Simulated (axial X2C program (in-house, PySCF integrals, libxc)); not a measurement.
## Run report: InSr, relativistic diatomic calculation

System: InSr, single determinant with M_S = 1/2 and |Λ| = 0 (not the lowest found).
Method: PBE0, spin-free X2C-1e, In dyall-cv3z, Sr dyall-cv3z (cores contracted) (axial X2C program (in-house, PySCF integrals, libxc)).

The program's output:
```
spin-free X2C-1e  PBE0
basis functions 262  fitting functions 1333  grid points 5807
iter        total energy     max residual
   1      -9059.646125356     6.49e-05
   2      -9059.646125403     4.86e-05
   3      -9059.646125436     2.60e-05
   4      -9059.646125448     1.50e-05
   5      -9059.646125450     3.33e-06
converged
one-electron -13063.66031340  Coulomb 3984.85356525  exact exchange -65.64810548  xc functional -200.95924360  nuclear repulsion 285.76797179
```

The points of the curve:

| R (Å) | E (hartree) | dipole (D; origin at the first atom, positive when the second is positive) | highest filled (eV) | lowest empty (eV) |
| --- | --- | --- | --- | --- |
| 3.241 | −9059.639114 | 0.37 | −3.17 | −2.35 |
| 3.345 | −9059.643213 | 0.22 | −3.18 | −2.29 |
| 3.448 | −9059.646125 | 0.06 | −3.18 | −2.24 |
| 3.569 | −9059.648342 | −0.11 | −3.19 | −2.19 |
| 3.689 | −9059.649590 | −0.29 | −3.21 | −2.15 |

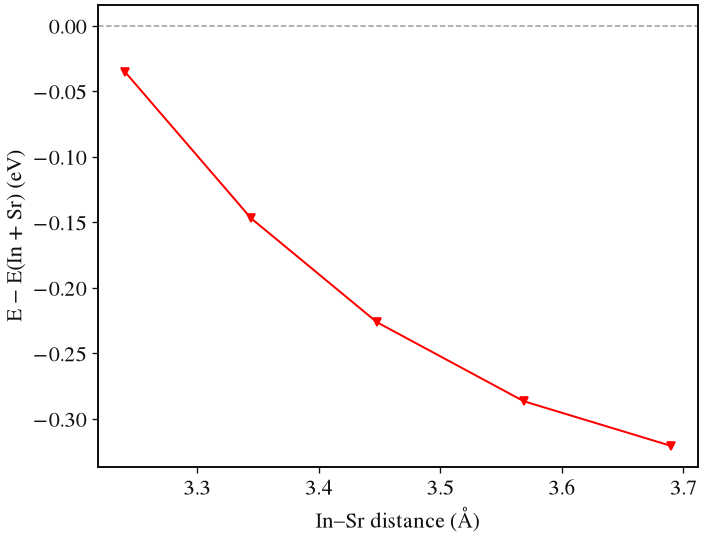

**Figure 1.** Energy at 5 bond lengths, for one set of occupations held fixed; the line joins the points. The lowest point is at 3.69 Å, the end of the range, so no minimum is bracketed. The lowest point lies 0.32 eV below In + Sr.

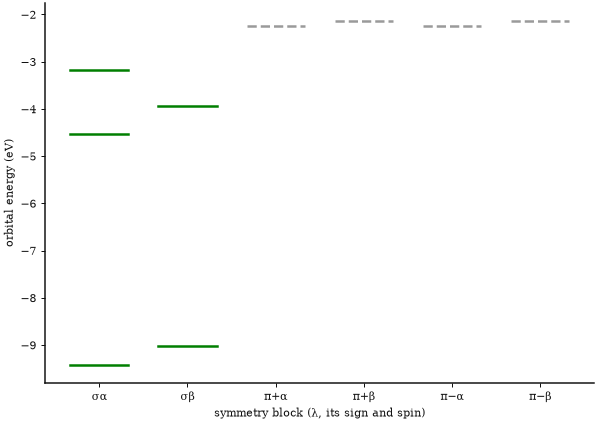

**Figure 2.** Orbital energies near the frontier at 3.45 Å, filled (solid) and empty (dashed); a label such as π−α means λ = −1 and α spin. The highest filled orbital (σα; 38 % Sr s, 26 % In p) lies at −3.18 eV, the lowest empty one (π−α; 77 % In p, 13 % Sr p) at −2.24 eV.

Input:
```
{"zs": [49, 38], "q": 0, "bas": ["dyall-cv3z", "dyall-cv3z"], "levels": ["PBE0", "HF", "M06"], "cc": true, "r0": 3.27, "thr": -1.0, "nmax": 90, "npts": 10, "nst": 2, "ntry": 6}
```

The line is the task of a batch: nuclear charges, charge, bases, the levels to run, a first guess of the distance and further settings. This report covers PBE0 without spin-orbit coupling. The log is that of the reference distance 3.448 Å, started from orbitals converged before.

Launched within a batch (the task file carries these settings):
```bash
python <driver script> task.json out
```

Results in brief:

- outcome: converged
- largest ⟨S²⟩ along the curve: 0.76
- hardware: 1 thread of Arm Neoverse N1, 98 GiB of memory available, shared host
- wall time: 13 s
- peak memory: 0.67 GiB

Remarks:

Limits: 5 of the 10 points asked for were kept.
